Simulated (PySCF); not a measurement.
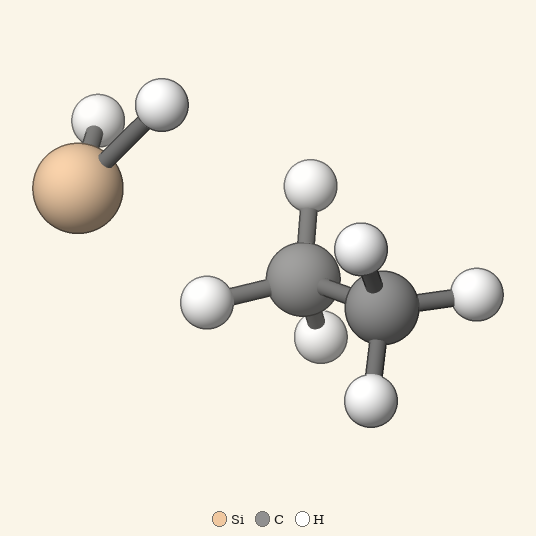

Computed geometry: PBE0-D4/def2-TZVP optimisation. No frequency run is at hand to confirm it as a minimum. Level of theory: RHF-CCSD(T), frozen core/def2-SVP, density fitting (PySCF 2.14.0).

Computed properties:

The species is C2H8Si.
- T1 diagnostic: 0.010

The CCSD(T)/def2-SVP run behind this (11 atoms in its input) took 23 s of wall time on 4 threads of Arm Neoverse V2. The host was shared with other jobs.
